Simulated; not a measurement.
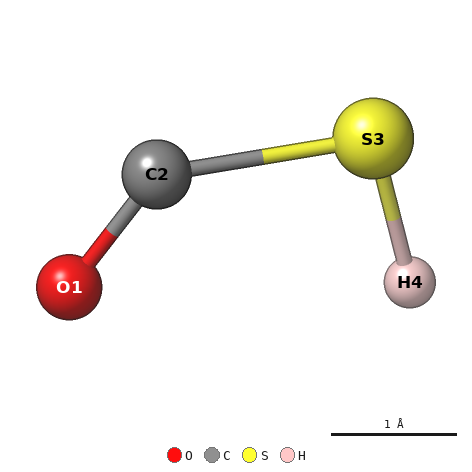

Orthographic view. Atoms fade into the background with distance from the viewer. State: neutral, doublet. The geometry was computed by an optimisation with PBE-D4/def2-SVP. No frequency run is at hand to confirm it as a minimum.

Write a Z-matrix (Å, degrees) in the order of the atom numbers, with these reference atoms: 2 to 1; 3 to 2, 1; 4 to 3, 2, 1.

```
O  
C    1   1.189
S    2   1.772   1   131.3
H    3   1.376   2    98.2   1     0.0
```

Timing: the run behind this (4 atoms in its input) needed 1.9 min of wall time on 2 threads of Arm Neoverse V2. The host was shared, and the program was a development build.
